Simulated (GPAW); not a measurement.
## GeSe (honeycomb monolayer): G0W0 on several meshes in GPAW

Aim: the GW shift of GeSe (honeycomb monolayer) against the k mesh.

Main program and level: GPAW 26.7.0; LDA and many-body steps on it, plane waves.

### 1. The starting structure

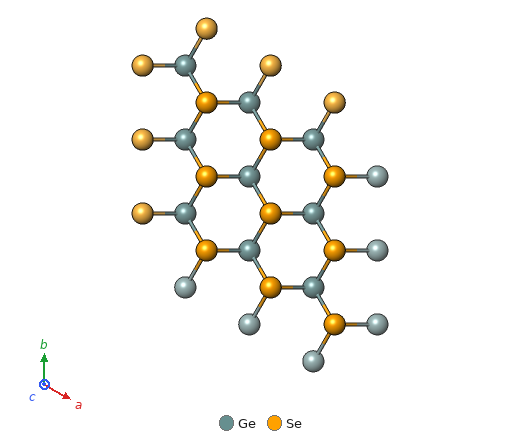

The starting structure, seen from above (germanium teal, selenium orange). 3×3×1 cells are drawn. Some periodic images of atoms are drawn too.

The cell holds 2 atoms: 1 Ge and 1 Se. Its edges and angles: a = 3.545 Å, b = 3.545 Å, c = 11.400 Å, α = 90.0°, β = 90.0°, γ = 120.0°. Vacuum lies along c.

Structure file:

```cif
data_structure
_symmetry_space_group_name_H-M 'P 1'
_symmetry_Int_Tables_number 1
_cell_length_a 3.5450
_cell_length_b 3.5450
_cell_length_c 11.4000
_cell_angle_alpha 90.000
_cell_angle_beta 90.000
_cell_angle_gamma 120.000
_cell_volume 124.07
loop_
_atom_site_label
_atom_site_type_symbol
_atom_site_fract_x
_atom_site_fract_y
_atom_site_fract_z
_atom_site_occupancy
Ge1 Ge 0.33333 0.66667 0.43653 1
Se2 Se 0.66667 0.33333 0.56346 1
```

The structure was relaxed with LDA. The runs that relaxed it are not among those shown.

### 2. Empty states on the mesh, 12×12×1 mesh, 211 bands

This step: GPAW 26.7.0; DFT, LDA, plane waves, PAW.

The sums over transitions need many empty states on a uniform mesh; this step solves for them.

Input file run.py:

```python
import json
import numpy as np
from gpaw.mpi import world
from gpaw import GPAW

calc = GPAW('gs.gpw').fixed_density(kpts={'size': (12, 12, 1), 'gamma': True},
    parallel={'domain': 1, 'band': 1},
    txt='nscf.txt')
calc.diagonalize_full_hamiltonian(nbands=211)
calc.write('full.gpw', mode='all')
res = {}
kpts = calc.get_ibz_k_points()
res['kpts'] = kpts
res['eigenvalues'] = [calc.get_eigenvalues(kpt=k) for k in range(len(kpts))]
res['n_electrons'] = calc.get_number_of_electrons()

if world.rank == 0:
    with open('result.json', 'w') as f:
        json.dump(res, f, default=lambda x: x.tolist())
```

Command:

```
mpirun -n 4 gpaw python run.py
```

Numbers of over 12 decimals in the logs are rounded to 6 here.

Output:

```text
Diagonalizing LCAO Hamiltonian
Converting LCAO to pw mode
convergence criteria:
- Maximum integral of absolute [eigenst]ate change: 4e-08 eV^2 / valence electron
maximum number of iterations: 100

SCF iterations
|iter     |     time |      energy | eigst |  dens |
|iter:   1|  |             | +1.11 |       |
|iter:   2|  |             | -0.07 |       |
|iter:   3|  |             | -1.39 |       |
[...]
|iter:   8|  |             | -5.78 |       |
|iter:   9|  |             | -6.64 |       |
|iter:  10|  |             | -7.59c|       |
SCF steps: 10
  __  _  _
 | _ |_)|_||  |
 |__||  | ||/\| - 26.7.0

Input parameters:
  mode=PW(ecut=450.000000),
  convergence={'density': 1e-06, 'bands': -3},
  gpts=array([18, 18, 56]),
  kpts=MonkhorstPack(size=(12, 12, 1), gamma=True),
  maxiter=100,
  nbands=12,
  occupations=Occupations(name='fermi-dirac', width=0.001, fixmagmom=False),
  parallel={'domain': 1, 'band': 1},
  xc=XC(name='LDA')
Matrix size: 2689x2689
# Writing to full.gpw (mode='all')
  [... matrices ...]

timing:  # [seconds]
  Total: 89.902  # ━━━━━━━━━━━━━━━━━━━━━━━━━━━━━━━━━━━━━━━━━━━━━━━━━━━━━━━━━━
```

The job ended after 95 s (4 MPI ranks of Arm Neoverse V1, shared host; peak memory 3 GiB).

Numbers from this step:

| Item | Value |
| --- | --- |
| gap | 2.116 eV |
| k of the valence top | 0, 0, 0 |
| k of the conduction bottom | 0.3333, 0, 0 |
| least direct gap | 2.530 eV |
| k points computed | 19 |
| lowest point of the top converged band, above the valence top | 76.3861 eV |

On this mesh the gap is 2.116 eV.

### 3. 12×12×1

Now the one-shot GW correction: screening in the RPA, then the self-energy of the levels asked for.

This step: G0W0 on LDA, plane waves, PAW.

Input file run.py:

```python
import json
import numpy as np
from gpaw.mpi import world
from gpaw.response.g0w0 import G0W0

gw = G0W0('full.gpw',
    filename='gw',
    kpts=[0, 8],
    bands=(3, 7),
    ecut=48,
    nbands=93,
    truncation='2D',
    integrate_gamma='sphere',
    q0_correction=True,
    frequencies={'type': 'nonlinear', 'domega0': 0.15, 'omega2': 15.0},
    eta=0.1,
    nblocksmax=True)
gw.calculate()
res = {mode: {k: v for k, v in r.items() if k != 'sigma_eskwn'}
       for mode, r in gw.all_results.items()}

if world.rank == 0:
    with open('result.json', 'w') as f:
        json.dump(res, f, default=lambda x: x.tolist())
```

Command:

```
mpirun -n 4 gpaw python run.py
```

Output:

```text
Using integrator: PointIntegrator
NonLinearFrequencyDescriptor(from 0.000 to 62.662 eV, 154 points)
Nonperiodic BCs:  [False False  True]
Using integrator: PointIntegrator
NonLinearFrequencyDescriptor(from 0.000 to 62.662 eV, 154 points)
Nonperiodic BCs:  [False False  True]
Applying analytical 2D correction to W:
    Evaluating Gamma point contribution to W on a 11x11x1 grid
  ___  _ _ _
 |   || | | |
 | | || | | |
 |__ ||_____|
 |___|

BZ k-points: Symmetries present (total): 6

  [... matrices ...]
144 k-points: 12 x 12 x 1 Monkhorst-Pack grid + [1/24,1/24,0.000000]
19 k-points in the irreducible part of the Brillouin zone
       k-points in crystal coordinates                weights
   0:    -0.00000000   -0.00000000    0.00000000          1/144
   1:     0.08333333   -0.00000000    0.00000000          6/144
   2:     0.16666667   -0.08333333    0.00000000          6/144
   3:     0.16666667   -0.00000000    0.00000000          6/144
   4:     0.25000000   -0.08333333    0.00000000         12/144
   5:     0.25000000   -0.00000000    0.00000000          6/144
   6:     0.33333333   -0.16666667    0.00000000          6/144
   7:     0.33333333   -0.08333333    0.00000000         12/144
   8:     0.33333333   -0.00000000    0.00000000          6/144
   9:     0.33333333    0.33333333    0.00000000          2/144
          ...
  18:     0.50000000    0.50000000    0.00000000          3/144

Distributing spins, k-points and bands (1 x 2 x 4) over 1 process
Number of blocks: 4

Quasi particle states:
k-points (IBZ indices): [0, 8]
Band range: (3, 7)
  [... matrices ...]
Computational parameters:
Plane wave cut-off: 48 eV
Number of bands: 93
Coulomb cutoff: 2D
Broadening: 0.1 eV

fxc modes: GW
Kernel: RPA
Using full-frequency real axis integration
Summing all q:

Calculating screened Coulomb potential
2D Coulomb truncation
NonLinearFrequencyDescriptor(from 0.000 to 62.662 eV, 154 points)
Removing empty qpoint cache files...

Calculating chi0 body with:
    Ground state adapter containing:
    Number of spins: 1
    Number of kpoints: 144
    Number of irreducible kpoints: 19
    Number of completely occupied states: 5
    Number of partially occupied states: 5
    Occupied states memory: 1.38427734375 M / cpu

    Linear response parametrization:
    q_c: [-2.0816681711721685e-17, -2.0816681711721685e-17, 0.0]
    Number of frequency points: 154
    Planewave cutoff: 48.0
    Number of bands: 93
    Number of planewaves: 85
    Broadening (eta): 0.1
    comm.size: 4
    kncomm.size: 1
    blockcomm.size: 4

    Memory estimate of potentially large arrays:
        chi0_wGG: 4.244423 M / cpu
Integrating chi0 body.

Symmetries of q_c:
    Direct symmetries (Uq -> q): 6
    Indirect symmetries (TUq -> q): 6
In total 12 allowed symmetries.

  [... matrices ...]
19 groups of equivalent kpoints. 86.805556% reduction.

Integral kind: spectral function
Integrating chi0 head and wings.

Symmetries of q_c:
    Direct symmetries (Uq -> q): 6
    Indirect symmetries (TUq -> q): 6
In total 12 allowed symmetries.

  [... matrices ...]
19 groups of equivalent kpoints. 86.805556% reduction.

Integral kind: spectral function wings

Calculating chi0 body with:
    Ground state adapter containing:
    Number of spins: 1
    Number of kpoints: 144
    Number of irreducible kpoints: 19
    Number of completely occupied states: 5
    Number of partially occupied states: 5
[... the further q-points ...]

Results:
f:      Occupation numbers
eps:     KS-eigenvalues [eV]
vxc:     KS vxc [eV]
exx:     Exact exchange [eV]
sigma:   Self-energies [eV]
dsigma:  Self-energy derivatives
Z:       Renormalization factors
qp:      QP-energies [eV]

k-point 0 (0): (-0.000, -0.000, 0.000)                GW
band       f     eps     vxc     exx   sigma  dsigma       Z      qp
                                                                   GW
   3   1.000  -1.942 -16.090 -17.641   1.427  -0.323   0.756  -2.035
   4   1.000  -1.942 -16.090 -17.641   1.427  -0.323   0.756  -2.035
   5   0.000   0.783 -13.335  -8.986  -2.701  -0.283   0.779   2.068
   6   0.000   2.891 -14.082  -8.881  -3.394  -0.383   0.723   4.196

k-point 1 (8): (0.333, -0.000, 0.000)                GW
band       f     eps     vxc     exx   sigma  dsigma       Z      qp
                                                                   GW
   3   1.000  -3.244 -15.106 -17.180   1.786  -0.356   0.737  -3.457
   4   1.000  -2.356 -13.987 -15.810   1.430  -0.361   0.735  -2.645
   5   0.000   0.175 -11.728  -7.836  -2.534  -0.300   0.769   1.219
   6   0.000   2.430 -11.683  -7.090  -3.196  -0.342   0.745   3.470
```

Elapsed: 2.4 min, on 4 MPI ranks; peak memory 1.5 GiB.

Numbers from this step:

- G0W0 gap on the points computed: 3.254 eV
- least direct G0W0 gap on the computed points: 3.864 eV
- Z at the valence top: 0.7560
- Z at the conduction bottom: 0.7690
- starting gap on the mesh: 2.116 eV
- k of the valence top: 0, 0, 0
- k of the conduction bottom: 0.3333, 0, 0

The gap on the mesh goes from 2.12 eV to 3.25 eV, a correction of +1.14 eV.

### 4. Empty states on the mesh, 6×6×1 mesh, 103 bands

This step: DFT, LDA, plane waves, PAW.

Input file run.py:

```python
import json
import numpy as np
from gpaw.mpi import world
from gpaw import GPAW

calc = GPAW('gs.gpw').fixed_density(kpts={'size': (6, 6, 1), 'gamma': True},
    nbands=120,
    convergence={'bands': 103},
    txt='nscf.txt')
calc.write('full.gpw', mode='all')
res = {}
kpts = calc.get_ibz_k_points()
res['kpts'] = kpts
res['eigenvalues'] = [calc.get_eigenvalues(kpt=k) for k in range(len(kpts))]
res['n_electrons'] = calc.get_number_of_electrons()

if world.rank == 0:
    with open('result.json', 'w') as f:
        json.dump(res, f, default=lambda x: x.tolist())
```

Command:

```
mpirun -n 4 gpaw python run.py
```

Output:

```text
Diagonalizing LCAO Hamiltonian
Converting LCAO to pw mode
convergence criteria:
- Maximum integral of absolute [eigenst]ate change: 4e-08 eV^2 / valence electron
maximum number of iterations: 100

SCF iterations
|iter     |     time |      energy | eigst |  dens |
|iter:   1|  |             | +4.42 |       |
|iter:   2|  |             | +3.18 |       |
|iter:   3|  |             | +2.06 |       |
[...]
|iter:  14|  |             | -6.41 |       |
|iter:  15|  |             | -7.03 |       |
|iter:  16|  |             | -7.61c|       |
SCF steps: 16
  __  _  _
 | _ |_)|_||  |
 |__||  | ||/\| - 26.7.0

Input parameters:
  mode=PW(ecut=450.000000),
  convergence={'bands': 103},
  gpts=array([18, 18, 56]),
  kpts=MonkhorstPack(size=(6, 6, 1), gamma=True),
  maxiter=100,
  nbands=120,
  occupations=Occupations(name='fermi-dirac', width=0.001, fixmagmom=False),
  parallel={},
  xc=XC(name='LDA')
# Writing to full.gpw (mode='all')
  [... matrices ...]

timing:  # [seconds]
  Total: 0.037  # ━━━━━━━━━━━━━━━━━━━━━━━━━━━━━━━━━━━━━━━━━━━━━━━━━━━━━━━━━━━
```

Run time: 21 s. Hardware: 4 MPI ranks; peak memory 0.76 GiB.

Numbers from this step:

- gap: 2.116 eV
- k of the valence top: 0, 0, 0
- k of the conduction bottom: 0.3333, 0, 0
- least direct gap: 2.530 eV
- k points computed: 7
- lowest point of the top converged band, above the valence top: 47.35 eV

On this mesh the gap is 2.116 eV.

### 5. 6×6×1

This step: G0W0 on LDA, plane waves, PAW.

Input file run.py:

```python
import json
import numpy as np
from gpaw.mpi import world
from gpaw.response.g0w0 import G0W0

gw = G0W0('full.gpw',
    filename='gw',
    kpts=[0, 3],
    bands=(3, 7),
    ecut=48,
    nbands=93,
    truncation='2D',
    integrate_gamma='sphere',
    q0_correction=True,
    frequencies={'type': 'nonlinear', 'domega0': 0.15, 'omega2': 15.0},
    eta=0.1,
    nblocksmax=True)
gw.calculate()
res = {mode: {k: v for k, v in r.items() if k != 'sigma_eskwn'}
       for mode, r in gw.all_results.items()}

if world.rank == 0:
    with open('result.json', 'w') as f:
        json.dump(res, f, default=lambda x: x.tolist())
```

Command:

```
mpirun -n 4 gpaw python run.py
```

Output:

```text
Using integrator: PointIntegrator
NonLinearFrequencyDescriptor(from 0.000 to 61.556 eV, 153 points)
Nonperiodic BCs:  [False False  True]
Using integrator: PointIntegrator
NonLinearFrequencyDescriptor(from 0.000 to 61.556 eV, 153 points)
Nonperiodic BCs:  [False False  True]
Applying analytical 2D correction to W:
    Evaluating Gamma point contribution to W on a 21x21x1 grid
  ___  _ _ _
 |   || | | |
 | | || | | |
 |__ ||_____|
 |___|

BZ k-points: Symmetries present (total): 6

  [... matrices ...]
36 k-points: 6 x 6 x 1 Monkhorst-Pack grid + [1/12,1/12,0.000000]
7 k-points in the irreducible part of the Brillouin zone
       k-points in crystal coordinates                weights
   0:     0.00000000    0.00000000    0.00000000          1/36
   1:     0.16666667    0.00000000    0.00000000          6/36
   2:     0.33333333   -0.16666667    0.00000000          6/36
   3:     0.33333333    0.00000000    0.00000000          6/36
   4:     0.33333333    0.33333333    0.00000000          2/36
   5:     0.50000000    0.33333333    0.00000000         12/36
   6:     0.50000000    0.50000000    0.00000000          3/36

Distributing spins, k-points and bands (1 x 2 x 4) over 1 process
Number of blocks: 4

Quasi particle states:
k-points (IBZ indices): [0, 3]
Band range: (3, 7)
  [... matrices ...]
Computational parameters:
Plane wave cut-off: 48 eV
Number of bands: 93
Coulomb cutoff: 2D
Broadening: 0.1 eV

fxc modes: GW
Kernel: RPA
Using full-frequency real axis integration
Summing all q:

Calculating screened Coulomb potential
2D Coulomb truncation
NonLinearFrequencyDescriptor(from 0.000 to 61.556 eV, 153 points)
Removing empty qpoint cache files...

Calculating chi0 body with:
    Ground state adapter containing:
    Number of spins: 1
    Number of kpoints: 36
[...]
q_c: [1.3877787807814457e-17, 1.3877787807814457e-17, 0.0]
    Number of frequency points: 153
    Planewave cutoff: 48.0
    Number of bands: 93
    Number of planewaves: 85
    Broadening (eta): 0.1
    comm.size: 4
    kncomm.size: 1
    blockcomm.size: 4

    Memory estimate of potentially large arrays:
        chi0_wGG: 4.216862 M / cpu
Integrating chi0 body.

Symmetries of q_c:
    Direct symmetries (Uq -> q): 6
    Indirect symmetries (TUq -> q): 6
In total 12 allowed symmetries.

  [... matrices ...]
7 groups of equivalent kpoints. 80.555556% reduction.

Integral kind: spectral function
Integrating chi0 head and wings.

Symmetries of q_c:
    Direct symmetries (Uq -> q): 6
    Indirect symmetries (TUq -> q): 6
In total 12 allowed symmetries.

  [... matrices ...]
7 groups of equivalent kpoints. 80.555556% reduction.

Integral kind: spectral function wings

Calculating chi0 body with:
    Ground state adapter containing:
    Number of spins: 1
    Number of kpoints: 36
    Number of irreducible kpoints: 7
    Number of completely occupied states: 5
    Number of partially occupied states: 5
[... the further q-points ...]

Results:
f:      Occupation numbers
eps:     KS-eigenvalues [eV]
vxc:     KS vxc [eV]
exx:     Exact exchange [eV]
sigma:   Self-energies [eV]
dsigma:  Self-energy derivatives
Z:       Renormalization factors
qp:      QP-energies [eV]

k-point 0 (0): (0.000, 0.000, 0.000)                GW
band       f     eps     vxc     exx   sigma  dsigma       Z      qp
                                                                   GW
   3   1.000  -1.942 -16.090 -17.735   1.465  -0.308   0.764  -2.080
   4   1.000  -1.942 -16.090 -17.735   1.465  -0.309   0.764  -2.080
   5   0.000   0.783 -13.335  -8.880  -2.767  -0.293   0.773   2.089
[...]
k-point 1 (3): (0.333, 0.000, 0.000)                GW
band       f     eps     vxc     exx   sigma  dsigma       Z      qp
                                                                   GW
[...]
5   0.000   0.175 -11.728  -7.797  -2.548  -0.308   0.765   1.232
   6   0.000   2.430 -11.683  -7.075  -3.180  -0.349   0.741   3.488
```

It took 20 s on 4 MPI ranks; peak memory 1.2 GiB.

Numbers from this step:

```yaml
g0w0_gap_on_the_points_computed: 3.312 eV
least_direct_g0w0_gap_on_the_computed_points: 3.906 eV
z_at_the_valence_top: 0.7642
z_at_the_conduction_bottom: 0.7646
starting_gap_on_the_mesh: 2.116 eV
k_of_the_valence_top: 0, 0, 0
k_of_the_conduction_bottom: 0.3333, 0, 0
```

Against G0W0 in GPAW (12×12×1 mesh, 93 bands, screening to 48 eV, full frequency, Hilbert transform), the gap moves by +0.057 eV.

### 6. The runs together

Times are wall times on 4 MPI ranks of Arm Neoverse V1, shared host, good to a factor of about two.

```csv
run,mesh,bands,screening cutoff (eV),DFT gap (eV),gap on the mesh (eV),direct (eV),time
12×12×1,12×12×1,93,48,2.116,3.254,3.864,2.4 min
6×6×1,6×6×1,93,48,2.116,3.312,3.906,20 s
```

### 7. What came out

| Quantity | Value |
| --- | --- |
| 12×12×1 | 3.254 eV |
| 6×6×1 | 3.312 eV |
| known limits | not at the basis limit; no spin-orbit coupling |

6×6×1: +0.057 eV against 12×12×1. Bands and cutoff are finite, so the gap is not at the basis limit. The miss can reach some tenths of an eV and take either sign; the mesh is an error of its own. These stock PAW sets were not made for GW; the filled d or f shell of Ge and Se lies in the frozen core, which bears on start and correction. In the G0W0 runs levels were corrected at 2 k points alone, so a gap called «on the mesh» is the least over those, and an edge elsewhere would be missed. The many-body steps are scalar-relativistic: spin-orbit coupling is not in them.

[Paths, hosts, dates, memory and timing lines, banners, echoed tables and standing remarks are left out of the program output.]

[Logs are printed without paths, hosts, clocks, repeated set-up lines and the standing remarks that a program may print on its own settings, such as how far it seeks lower states.]

[Runs of the session that timed out or met a known fault of the program may be left out.]

[Hosts, paths, dates, database ids (printed as entryN), source tags and the programs' standing remarks are cut or masked in the printed files.]
